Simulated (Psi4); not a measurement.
**Field calculation, with input and output: GaHOF**

The run: field calculation of GaHOF, multiplicity 2. Method and program: wB97X-V/aug-pcseg-0, UKS, sfX2C, in an applied electric field (Psi4 1.11).

The geometry comes from this level: PBE0-D4/def2-TZVP.

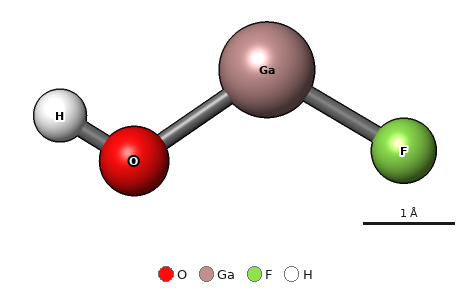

**Figure 1.** The input geometry (ball-and-stick view, seen on its broad side). Sticks mark near contacts. Bond lengths as drawn: F–Ga 1.76 Å, Ga–O 1.80 Å and H–O 0.96 Å.

Summary:

| quantity | value |
| --- | --- |
| outcome | converged |
| total energy | −2112.839626 hartree |
| basis functions | 55 |
| ⟨S²⟩ | 0.754 |
| dipole moment | 4.45 D |
| hardware | 1 thread of Intel Xeon (Granite Rapids), 16 GiB of memory available, shared host |
| wall time | 19 s |
| peak memory | 0.36 GiB |

Input file (fgaho.py):
```python
import psi4

psi4.set_memory(1600000000)
psi4.set_num_threads(1)
psi4.set_output_file('output.dat', False)

geom = psi4.geometry("""
0 2
O
Ga 1 1.795156
F 2 1.7594 1 114.71796
H 1 0.961155 2 113.79072 3 -179.99605
symmetry c1
no_reorient
no_com
""")

psi4.set_options({
    'basis': 'aug-pcseg-0',
    'reference': 'uks',
    'scf_type': 'pk',
    'perturb_h': True,
    'perturb_with': 'dipole',
    'perturb_dipole': [-0.005, 0.0, 0.0],
    'relativistic': 'x2c',
})

e_tot = psi4.energy("wb97x-v")
print(f'wb97x-v energy: {e_tot:.10f} Eh')
```

Command:
```bash
python fgaho.py
```

What the program printed:
```
Psi4 1.11 release

Relativistic analytic gradients are not implemented yet, re-routing to finite differences.

   => Loading Basis Set <=

    Name: AUG-PCSEG-0
    Role: ORBITAL
    Keyword: BASIS

         ---------------------------------------------------------
                                   SCF
                              UKS Reference
                        1 Threads,   1525 MiB Core
         ---------------------------------------------------------

  ==> Geometry <==

    Molecular point group: c1
    Full point group: C1

    Geometry (in Angstrom), charge = 0, multiplicity = 2:

       Center              X                  Y                   Z               Mass
    ------------   -----------------  -----------------  -----------------  -----------------
         O           -0.000000582371     0.280928084489    -1.633745482647    15.994914619570
         GA          -0.000000582371     0.280928084489     0.161410517353    68.925573500000
         F           -0.000000582371    -1.317270669365     0.897106856327    18.998403162730
         H            0.000060049484     1.160408952315    -2.021472620563     1.007825032230

  Running in c1 symmetry.

  Rotational constants: A =      0.79297  B =      0.20150  C =      0.16067 [cm^-1]
  Rotational constants: A =  23772.68171  B =   6040.67092  C =   4816.73259 [MHz]
  Nuclear repulsion =  182.368855990742873

  Charge       = 0
  Multiplicity = 2
  Electrons    = 49
  Nalpha       = 25
  Nbeta        = 24

  ==> Algorithm <==

  SCF Algorithm Type is PK.
  DIIS enabled.
  MOM disabled.
  Fractional occupation disabled.
  Guess Type is SAD.
  Energy threshold   = 1.00e-06
  Density threshold  = 1.00e-06
  Integral threshold = 1.00e-12

  ==> Primary Basis <==

  Basis Set: AUG-PCSEG-0
    Blend: AUG-PCSEG-0
    Number of shells: 29
    Number of basis functions: 55
    Number of Cartesian functions: 56
    Spherical Harmonics?: true
    Max angular momentum: 2

  ==> DFT Potential <==

   => LibXC <=

    Version 7.1.2

   => Composite Functional: WB97X-V <=

    wB97X-V Hyb-GGA Exchange-Correlation Functional

    Deriv               =              1
    GGA                 =           TRUE
    Meta                =          FALSE

    Exchange Hybrid     =           TRUE
    MP2 Hybrid          =          FALSE

   => Exchange-Correlation Functionals <=

    1.0000   wB97X-V range-separated functional

   => Exact (HF) Exchange <=

    0.8330            HF,LR [omega = 0.3000]
    0.1670               HF

   => LibXC Density Thresholds  <==

    XC_HYB_GGA_XC_WB97X_V:  1.00E-14

   => VV10 Non-Local Parameters <=

    VV10 B              =     6.0000E+00
    VV10 C              =     1.0000E-02

   => Molecular Quadrature <=

    Radial Scheme          =       TREUTLER
    Pruning Scheme         =           NONE
    Nuclear Scheme         =       TREUTLER

    Blocking Scheme        =         OCTREE
    BS radius alpha        =              1
    Pruning alpha          =              1
    Radial Points          =             75
    Spherical Points       =            302
    Total Points           =          88562
    Total Blocks           =            739
    Max Points             =            256
    Max Functions          =             54
    Weights Tolerance      =       1.00E-15

   => Loading Basis Set <=

    Name: (AUG-PCSEG-0 AUX)
    Role: DECON
    Keyword: BASIS_RELATIVISTIC

  ==> Integral Setup <==

  Using in-core PK algorithm.
   Calculation information:
      Number of atoms:                   4
      Number of AO shells:              29
      Number of primitives:             51
      Number of atomic orbitals:        56
      Number of basis functions:        55

      Integral cutoff                 1.00e-12
      Number of threads:                 1

  Performing in-core PK
  Using 3559710 doubles for integral storage.
  We computed 88395 shell quartets total.
  Whereas there are 94830 unique shell quartets.

  Computing range-separated integrals for PK
  We computed 88395 wK shell quartets total.
  Whereas there are 94830 wK unique shell quartets.

  ==> DiskJK: Disk-Based J/K Matrices <==

    J tasked:                  Yes
    K tasked:                  Yes
    wK tasked:                 Yes
    Omega:               3.000E-01
    Memory [MiB]:             1030
    Schwarz Cutoff:          1E-12

  Cached 100.0% of DFT collocation blocks in 0.112 [GiB].

 OEINTS: Using relativistic (X2C) overlap, kinetic, and potential integrals.
  Perturbing V by -0.005000 mu(x).

  perturb_with = DIPOLE         ------------------------------------------------------------
         Spin-Free X2C Integrals at the One-Electron Level (SFX2C-1e)
         ------------------------------------------------------------

  ==> X2C Options <==

    Computational Basis: AUG-PCSEG-0
    X2C Basis: (AUG-PCSEG-0 AUX)
    The X2C Hamiltonian will be computed in the X2C Basis

    Perturbing V by -0.005000 mu(x).

    Comparing only 55 out of 101 elements of H_Dirac

    The 1-norm of |H_X2C - H_Dirac| is: 439.483837373688

    WARNING: The X2C and Dirac Hamiltonians have substatially different eigenvalues!
             This is probably caused by the recontraction of the basis set.

  Minimum eigenvalue in the overlap matrix is 3.8044228099E-03.
  Reciprocal condition number of the overlap matrix is 6.7882867712E-04.
    Using symmetric orthogonalization.

  ==> Pre-Iterations <==

  SCF Guess: Superposition of Atomic Densities via on-the-fly atomic UHF (no occupation information).

   -------------------------
    Irrep   Nso     Nmo
   -------------------------
     A         55      55
   -------------------------
    Total      55      55
   -------------------------

  ==> Iterations <==

                        Total Energy        Delta E     RMS |[F,P]|

   @UKS iter SAD: -2108.43929299164984   -2.10844e+03   0.00000e+00
   @UKS iter   1: -2112.33879760111040   -3.89950e+00   2.02769e-02 DIIS/ADIIS
   @UKS iter   2: -2112.80242666190406   -4.63629e-01   6.13284e-03 DIIS/ADIIS
   @UKS iter   3: -2112.83168817989008   -2.92615e-02   2.88995e-03 DIIS/ADIIS
   @UKS iter   4: -2112.83896034158306   -7.27216e-03   6.95043e-04 DIIS/ADIIS
   @UKS iter   5: -2112.83957886791814   -6.18526e-04   9.72352e-05 DIIS
   @UKS iter   6: -2112.83960971898523   -3.08511e-05   6.70386e-05 DIIS
   @UKS iter   7: -2112.83962309972549   -1.33807e-05   2.32998e-05 DIIS
   @UKS iter   8: -2112.83962620567718   -3.10595e-06   4.31704e-06 DIIS
   @UKS iter   9: -2112.83962638865569   -1.82979e-07   1.01149e-06 DIIS
   @UKS iter  10: -2112.83962639695301   -8.29732e-09   3.03143e-07 DIIS
  Energy and wave function converged.

  ==> Post-Iterations <==

   Electrons on quadrature grid:
      Nalpha   =   24.9999795257 ; deviation = -2.047e-05
      Nbeta    =   23.9999797512 ; deviation = -2.025e-05
      Ntotal   =   48.9999592769 ; deviation = -4.072e-05

   @Spin Contamination Metric:   4.330882801E-03
   @S^2 Expected:                7.500000000E-01
   @S^2 Observed:                7.543308828E-01
   @S   Expected:                5.000000000E-01
   @S   Observed:                5.000000000E-01

    Orbital Energies [Eh]
    ---------------------

    Alpha Occupied:

       1A   -375.967533     2A    -47.025208     3A    -41.194791
       4A    -41.193210     5A    -41.192411     6A    -24.776658
       7A    -19.278607     8A     -5.802943     9A     -4.011055
      10A     -4.006314    11A     -4.004579    12A     -1.278665
      13A     -1.157722    14A     -0.976196    15A     -0.975937
      16A     -0.975372    17A     -0.971190    18A     -0.969772
      19A     -0.647045    20A     -0.563142    21A     -0.509270
      22A     -0.505388    23A     -0.503712    24A     -0.454160
      25A     -0.352800

    Alpha Virtual:

      26A      0.007582    27A      0.032896    28A      0.047910
      29A      0.059349    30A      0.083720    31A      0.101548
      32A      0.157196    33A      0.171722    34A      0.266839
      35A      0.278269    36A      0.285525    37A      0.295372
      38A      0.340231    39A      0.355062    40A      0.367954
      41A      0.380872    42A      0.425105    43A      0.508467
      44A      0.837047    45A      0.843184    46A      0.869372
      47A      1.061662    48A      1.539439    49A      1.732728
      50A      1.778199    51A      1.896783    52A      1.947241
      53A      2.197460    54A      2.223979    55A      2.366226

    Beta Occupied:

       1A   -375.966312     2A    -47.023875     3A    -41.193997
       4A    -41.191702     5A    -41.191057     6A    -24.773397
       7A    -19.273657     8A     -5.800084     9A     -4.008228
      10A     -4.003381    11A     -4.002603    12A     -1.269490
      13A     -1.143792    14A     -0.973159    15A     -0.971683
      16A     -0.971319    17A     -0.967216    18A     -0.964916
      19A     -0.635420    20A     -0.540919    21A     -0.505352
      22A     -0.498760    23A     -0.467518    24A     -0.448127

    Beta Virtual:

      25A     -0.089756    26A      0.018852    27A      0.039790
      28A      0.056814    29A      0.066688    30A      0.087324
      31A      0.107444    32A      0.168738    33A      0.188775
      34A      0.270130    35A      0.279822    36A      0.286745
      37A      0.299351    38A      0.344861    39A      0.357824
      40A      0.368842    41A      0.382895    42A      0.426765
      43A      0.509603    44A      0.843920    45A      0.853076
      46A      0.883119    47A      1.063533    48A      1.546097
      49A      1.737789    50A      1.788586    51A      1.912061
      52A      1.952273    53A      2.200202    54A      2.229351
      55A      2.377610

    Final Occupation by Irrep:
              A
    DOCC [    24 ]
    SOCC [     1 ]
    NA   [    25 ]
    NB   [    24 ]

  @UKS Final Energy: -2112.83962639695301

   => Energetics <=

    Nuclear Repulsion Energy =            182.3688559907428726
    One-Electron Energy =               -3303.2154549893848525
    Two-Electron Energy =                1080.1649832681134740
    DFT Exchange-Correlation Energy =     -72.3634608326577933
    Empirical Dispersion Energy =           0.0000000000000000
    VV10 Nonlocal Energy =                  0.2054501662334069
    Total Energy =                      -2112.8396263969530082

  UHF NO Occupations:
  HONO-2 :   23  A 1.9994998
  HONO-1 :   24  A 1.9984480
  HONO-0 :   25  A 1.0000000
  LUNO+0 :   26  A 0.0015520
  LUNO+1 :   27  A 0.0005002
  LUNO+2 :   28  A 0.0000514
  LUNO+3 :   29  A 0.0000229

Computation Completed

Properties will be evaluated at   0.000000,   0.000000,   0.000000 [a0]

Properties computed using the SCF density matrix

 Multipole Moments:

 ------------------------------------------------------------------------------------
     Multipole            Electronic (a.u.)      Nuclear  (a.u.)        Total (a.u.)
 ------------------------------------------------------------------------------------

 L = 1.  Multiply by 2.5417464519 to convert [e a0] to [Debye]
 Dipole X            :          0.1320617            0.0000607            0.1321223
 Dipole Y            :          1.2504327            0.4935364            1.7439691
 Dipole Z            :          3.8241409           -3.8054336            0.0187073
 Magnitude           :                                                    1.7490668

 ------------------------------------------------------------------------------------

	total time  =         18 seconds =       0.30 minutes
```

Standard output:
```
wb97x-v energy: -2112.8396263970 Eh
```
